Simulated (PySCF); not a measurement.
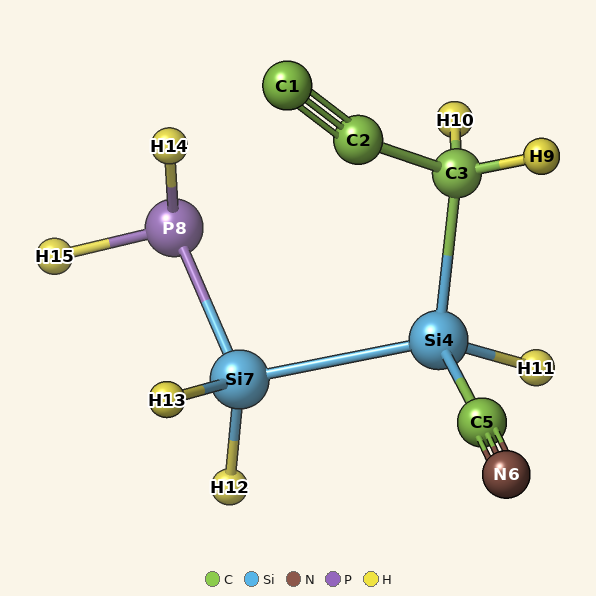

Charge 0, doublet. Computed geometry: GFN2-xTB optimisation. No frequency run is at hand to confirm it as a minimum. Computed with UKS B3LYP, pcH-1 on C H N P Si, non-relativistic (PySCF 2.14.0). Fermi-contact and spin-dipolar terms alone, no spin-orbit part.

Which nucleus has the largest dipolar (anisotropic) hyperfine coupling?

13C at C1: principal values −67.4, −52.0, 119.4 MHz.

List the isotropic and dipolar parts for the nuclei with the largest dipolar parts, one of each equivalent set.

```json
{"atom": "C1", "isotope": "13C", "a_iso (MHz)": "620.1", "dipolar part (MHz)": "−67.4, −52.0, 119.4"}
{"atom": "C2", "isotope": "13C", "a_iso (MHz)": "87.8", "dipolar part (MHz)": "−36.3, −18.1, 54.5"}
{"atom": "Si4", "isotope": "29Si", "a_iso (MHz)": "−22.5", "dipolar part (MHz)": "−8.6, 4.1, 4.5"}
{"atom": "C3", "isotope": "13C", "a_iso (MHz)": "−1.1", "dipolar part (MHz)": "−4.5, −3.8, 8.4"}
{"atom": "H10", "isotope": "1H", "a_iso (MHz)": "4.7", "dipolar part (MHz)": "−3.3, −2.5, 5.7"}
{"atom": "H9", "isotope": "1H", "a_iso (MHz)": "−6.8", "dipolar part (MHz)": "−3.2, −1.9, 5.1"}
{"atom": "H14", "isotope": "1H", "a_iso (MHz)": "0.5", "dipolar part (MHz)": "−2.3, −2.0, 4.3"}
{"atom": "H13", "isotope": "1H", "a_iso (MHz)": "0.8", "dipolar part (MHz)": "−1.3, −1.1, 2.5"}
```

The geometry is semi-empirical. Around P, Si such bond lengths and angles can be off by a tenth of an ångström or more and by several degrees, and values that hang on the shape move with them.

Run time: the PySCF run behind this (15 atoms in its input) took 2.3 min on one thread of Arm Neoverse V2, with a peak memory of 1.1 GiB. The host was shared with other jobs, which can slow a run.
